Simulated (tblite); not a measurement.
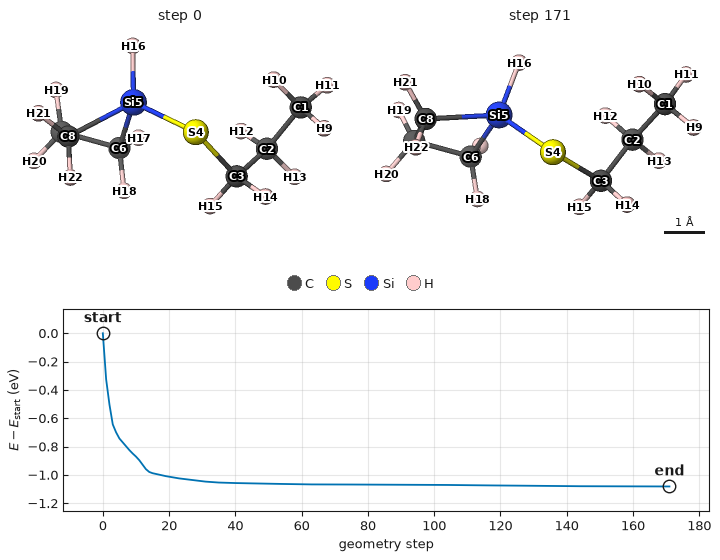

First and last geometry of a relaxation of C6H14SSi, with the history of the run. A ball-and-stick model, seen face on.

Method: tblite, GFN2-xTB geometry optimisation, gas phase. 

Q: What do the curves and the structures tell?

A: It converged. Over 171 geometry steps the energy falls by 1.081 eV. The atom that moves furthest after the best rigid fit is an H atom (0.95 Å). Largest moves by element: H 0.95 Å, S 0.51 Å, C 0.45 Å, Si 0.39 Å. Near-neighbour distances that change, for instance: C–Si 1.867 → 1.909 Å, C–H 1.127 → 1.088 Å, C–S 1.805 → 1.831 Å, C–C 1.518 → 1.540 Å. Bond angles that change, for instance: C–C–C 88.1° → 100.1°, C–S–Si 108.7° → 100.7°, C–Si–C 68.7° → 76.6°. Among other motions, torsion angles change about S–Si by about 35°, C–C by about 25°, C–C by about 25°. The run took 2.4 s on 1 thread of Intel(R) Xeon(R) Platinum 8488C (shared host).
